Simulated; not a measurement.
**Al₂ClH₄O₄ (doublet): density, localisation and related maps**

Input file:

```
crystal:
  periodic: [false, false, false]
  atoms:
    - {symbol: Al, position_ang: [0.185453, 0.355646, 1.089039]}
    - {symbol: O, position_ang: [1.133901, 0.263231, -0.465338]}
    - {symbol: Al, position_ang: [-0.277381, -0.036475, -1.650646]}
    - {symbol: O, position_ang: [-1.214415, 0.052974, -0.040633]}
    - {symbol: O, position_ang: [-0.467012, -1.664054, -2.135962]}
    - {symbol: Cl, position_ang: [0.389549, -1.274944, 2.409577]}
    - {symbol: H, position_ang: [1.918401, 0.780119, -0.649746]}
    - {symbol: O, position_ang: [0.335088, 1.925867, 1.707336]}
    - {symbol: H, position_ang: [-1.913139, -0.578089, 0.143338]}
    - {symbol: H, position_ang: [-0.421563, -1.935496, -3.050748]}
    - {symbol: H, position_ang: [0.331017, 2.111319, 2.643783]}
basis:
  gaussian: {orbitals: def2-TZVPP}
magnetization: {spin_polarized: true, initial_magnetization: 1}
hamiltonian: {xc: pbe0, dispersion: d4}
output: {orbitals: {seedname: orbitals}}
```

Command:

```sh
dft run in.yaml --threads 4 --pin off --events-out ev --progress --plain --max-ram 66560MiB --backend cuda --devices 0, --max-vram 37GiB
```

The product side of a reaction path; geometry: PBE0-D4/def2-TZVP.

The calculation used UKS PBE0-D4/def2-TZVPP.

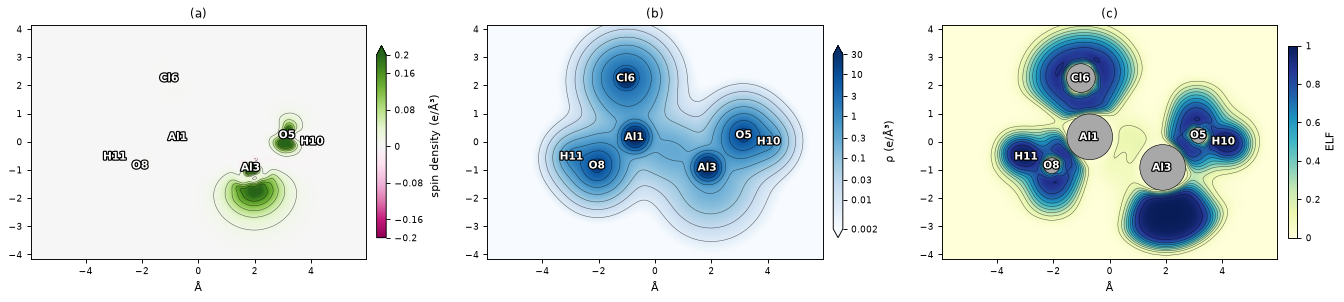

Figure 1. (a) spin density (α minus β); (b) electron density; (c) ELF on the plane of atoms Cl6, Al1 and O8. Grey discs cover the atomic cores in the ELF map.

What does the map show?

- The section cuts through Al, O, Cl and H sites.
- Al–O (1.69 Å): the density is about 0.91 e/Å³ at the midpoint; the ELF peaks at about 0.85 in the valence shell of O, 0.7 Å from its nucleus, and is about 0.45 at the midpoint.
- Al–Cl (2.11 Å): ρ is about 0.73 e/Å³ halfway; the ELF peaks at about 0.85 in the valence shell of Cl, 0.9 Å from its nucleus, and is about 0.80 at the midpoint.
- O–H (0.95 Å): the density is about 3.8 e/Å³ at the midpoint; the ELF climbs to about 1 towards the hydrogen, as it does in any bond to H (a covalent bond by its length).
- The ELF also peaks beside O8, O5 and Cl6, away from the bonds: non-bonding electrons, paired or unpaired.
- The unpaired spin (1 electron) lies mostly on Al3 (about 0.8) and O5 (about 0.1), in electrons by Hirshfeld's partition.

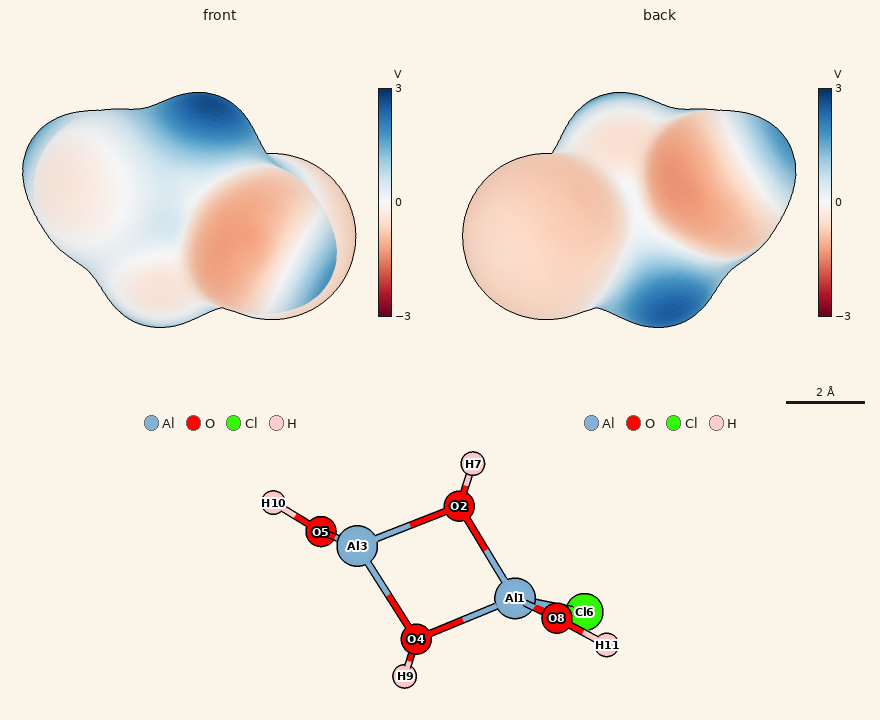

Figure 2. The molecular electrostatic potential painted on the density surface at 0.001 e/bohr³, seen from the front and from behind; the colour scale runs from red (negative) to blue (positive). The bare structure is drawn below in the same view.

Where is the surface potential most negative and most positive?

The most negative region (about −1.3 V) lies over O5, the most positive (about +2.6 V) over H7. O5 is a likely acceptor of a hydrogen bond.

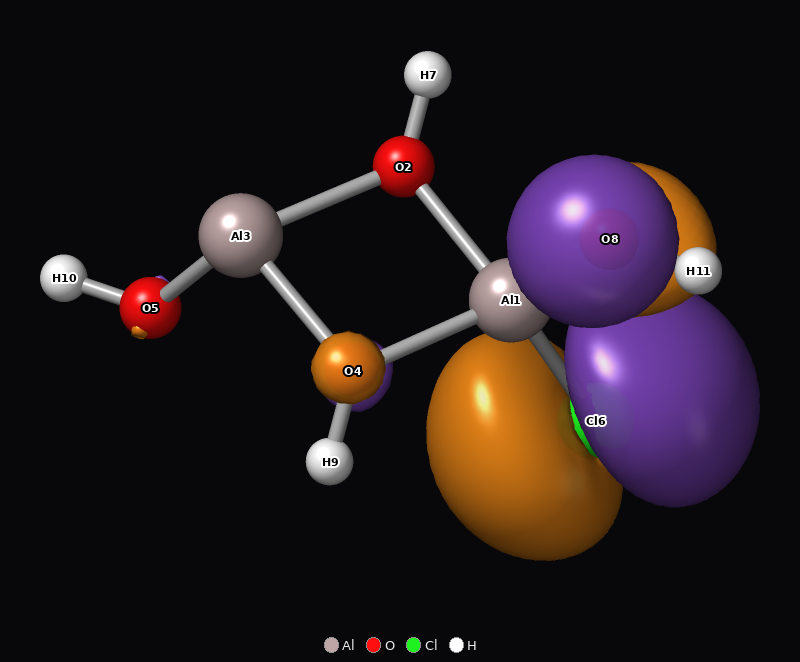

Figure 3. The HOMO (β) at ±0.1 Å⁻³ᐟ² (orange and purple are the two phases), seen at a tilt.

What is the character of this orbital?

By Hirshfeld shares it lies mainly on Cl6 (about 65 %) and O8 (about 25 %). Its energy is −8.70 eV.

The PBE0-D4/def2-TZVPP run behind this (11 atoms in its input) took 8.6 s on one NVIDIA H100 GPU, with 4 threads of AMD EPYC 7R13. The host and GPU were shared, and the program was a development build.
